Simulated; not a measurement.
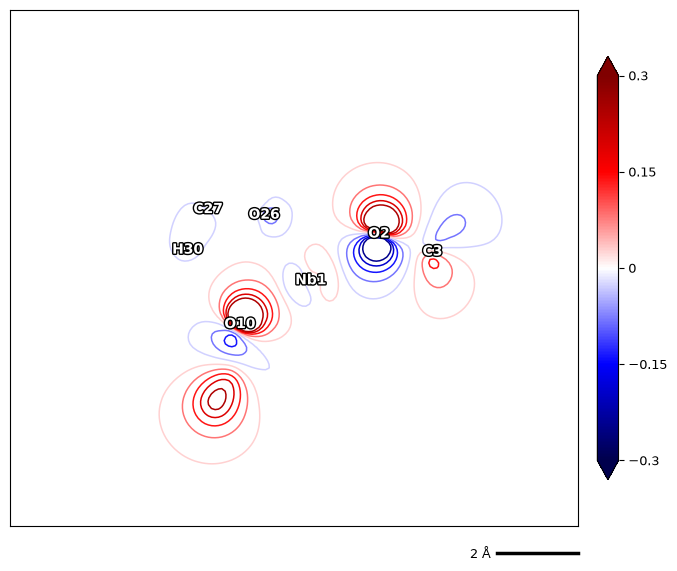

*C₁₀H₂₅NbO₅ (Nb(OEt)5) (charge −1, doublet). The HOMO−1 (α) on the plane of atoms O2, Nb1 and O26 (values in Å⁻³ᐟ²; the overall sign is arbitrary).*

Geometry: PBE-D4/def2-SVP; core potentials replace the inner electrons of Nb; the highest occupied orbital lies above zero, a sign that basis and functional describe the outermost electron poorly.

The calculation used UKS PBE0-D4/def2-TZVP.

Input

```
crystal:
  periodic: [false, false, false]
  atoms:
    - {symbol: Nb, position_ang: [-0.112837, 0.231832, 0.345116]}
    - {symbol: O, position_ang: [0.349009, 0.758205, 2.249938]}
    - {symbol: C, position_ang: [0.470566, -0.090191, 3.344775]}
    - {symbol: C, position_ang: [-0.832500, -0.168001, 4.149661]}
    - {symbol: H, position_ang: [0.759491, -1.136343, 3.041042]}
    - {symbol: H, position_ang: [1.294727, 0.258821, 4.025864]}
    - {symbol: H, position_ang: [-0.734717, -0.844095, 5.027954]}
    - {symbol: H, position_ang: [-1.118073, 0.841852, 4.512390]}
    - {symbol: H, position_ang: [-1.645503, -0.535906, 3.492065]}
    - {symbol: O, position_ang: [-0.627239, -0.202143, -1.597700]}
    - {symbol: C, position_ang: [-0.447307, -1.403482, -2.267837]}
    - {symbol: C, position_ang: [0.599696, -1.271710, -3.382726]}
    - {symbol: H, position_ang: [-0.114884, -2.226258, -1.574881]}
    - {symbol: H, position_ang: [-1.412229, -1.763082, -2.725174]}
    - {symbol: H, position_ang: [0.748122, -2.230966, -3.926817]}
    - {symbol: H, position_ang: [0.290391, -0.496220, -4.116497]}
    - {symbol: H, position_ang: [1.570875, -0.958962, -2.945112]}
    - {symbol: O, position_ang: [1.549190, -0.830223, 0.215484]}
    - {symbol: C, position_ang: [2.808642, -0.500492, 0.741244]}
    - {symbol: C, position_ang: [3.486902, 0.612450, -0.061150]}
    - {symbol: H, position_ang: [2.727589, -0.175332, 1.808029]}
    - {symbol: H, position_ang: [3.456499, -1.413860, 0.730860]}
    - {symbol: H, position_ang: [4.489132, 0.859653, 0.351711]}
    - {symbol: H, position_ang: [3.608922, 0.309869, -1.122542]}
    - {symbol: H, position_ang: [2.857793, 1.526598, -0.038480]}
    - {symbol: O, position_ang: [0.192408, 2.082470, -0.283584]}
    - {symbol: C, position_ang: [0.271281, 2.607014, -1.583215]}
    - {symbol: C, position_ang: [-0.572927, 3.875750, -1.709468]}
    - {symbol: H, position_ang: [1.338975, 2.856193, -1.822575]}
    - {symbol: H, position_ang: [-0.061537, 1.847975, -2.331329]}
    - {symbol: H, position_ang: [-0.480465, 4.325216, -2.722522]}
    - {symbol: H, position_ang: [-1.644011, 3.645904, -1.527383]}
    - {symbol: H, position_ang: [-0.260365, 4.632532, -0.958668]}
    - {symbol: O, position_ang: [-1.849744, -0.510087, 0.936586]}
    - {symbol: C, position_ang: [-2.903351, -1.126781, 0.259620]}
    - {symbol: C, position_ang: [-2.837619, -2.651096, 0.376980]}
    - {symbol: H, position_ang: [-3.878595, -0.771730, 0.683406]}
    - {symbol: H, position_ang: [-2.896126, -0.839659, -0.821095]}
    - {symbol: H, position_ang: [-3.696834, -3.136209, -0.135709]}
    - {symbol: H, position_ang: [-1.899902, -3.027953, -0.081318]}
    - {symbol: H, position_ang: [-2.843438, -2.961564, 1.443068]}
basis:
  gaussian: {orbitals: def2-TZVP, fitting: {mean_field: def2-universal-jkfit}, initial_orbitals: start.molden}
total_charge: -1
magnetization: {spin_polarized: true, initial_magnetization: 1}
hamiltonian: {xc: pbe0, dispersion: d4}
scf: {omitted_lower_state_checks: [starts]}
output: {orbitals: {seedname: orbitals}}
```

Run with:

```sh
dft run in.yaml --threads 2 --pin off --events-out ev --progress --plain --max-ram 32768MiB --backend cuda --devices 0, --max-vram 18GiB
```

**Describe this orbital and give its energy.**

It lies mainly on O10 (about 35 %), O2 (about 25 %) and C11 (about 5 %). Its energy is −3.14 eV.

The PBE0-D4/def2-TZVP single point behind this (41 atoms in its input) took 23 s on one NVIDIA H100 GPU, with 2 threads of AMD EPYC 7R13. The host and GPU were shared with other jobs. The program was a development build.
